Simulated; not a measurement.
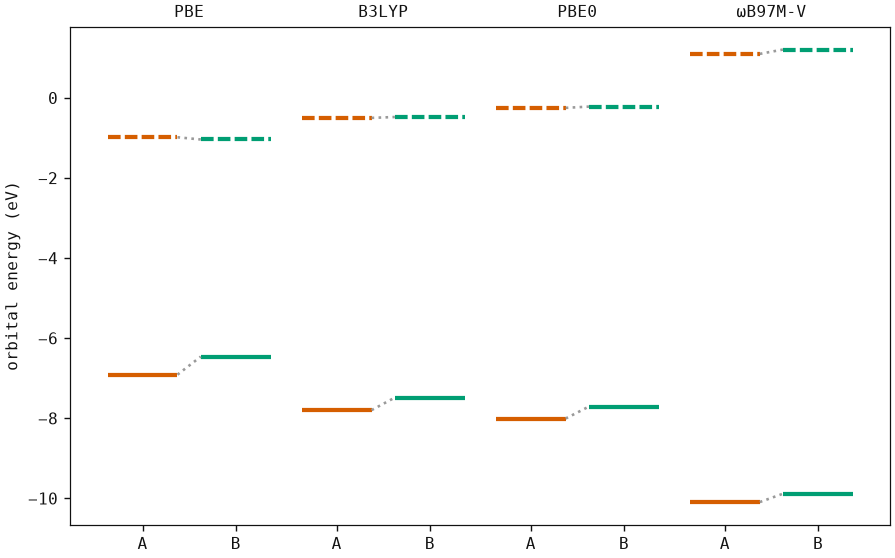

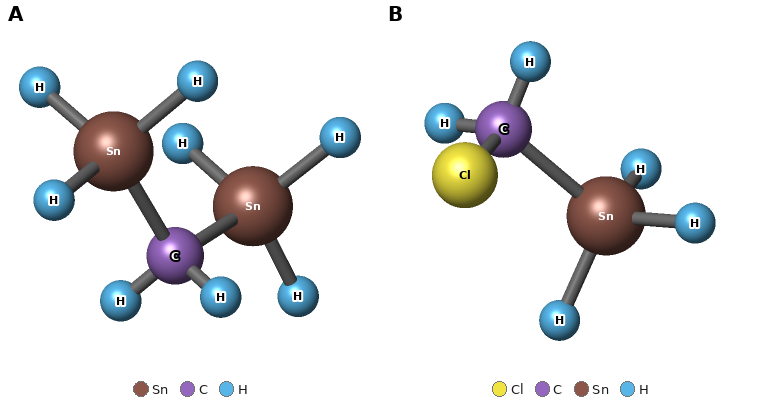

One change: A, CH₈Sn₂ (SMILES [SnH3][CH2][SnH3]), becomes B, CH₅ClSn (SMILES Cl[CH2][SnH3]). SnH₃ on C is replaced by Cl. HOMO (solid) and LUMO (dashed) computed in def2-TZVPP at PBE0-D4/def2-TZVP geometries, both minima by their frequencies, gas phase. Empty levels above zero depend strongly on the basis.

What does the change do to HOMO and LUMO?

Answer. PBE: the HOMO rises by 0.45 eV, the LUMO falls by 0.06 eV, and the separation goes from 5.93 to 5.42 eV. B3LYP: the HOMO rises by 0.31 eV, the LUMO rises by 0.02 eV, and the separation goes from 7.30 to 7.00 eV. PBE0: the HOMO rises by 0.30 eV, the LUMO rises by 0.03 eV, and the separation goes from 7.76 to 7.49 eV. ωB97M-V: the HOMO rises by 0.21 eV, the LUMO rises by 0.11 eV, and the separation goes from 11.19 to 11.09 eV.

Do the functionals agree on the effect?

Answer. Not on every direction; the HOMO shift lies between 0.21 and 0.45 eV and the LUMO shift between −0.06 and 0.11 eV, while the separations themselves differ by up to 5.7 eV between functionals.

Known limits of this run: core potentials past krypton; spin-orbit coupling is left out, and with Sn it can shift these values.
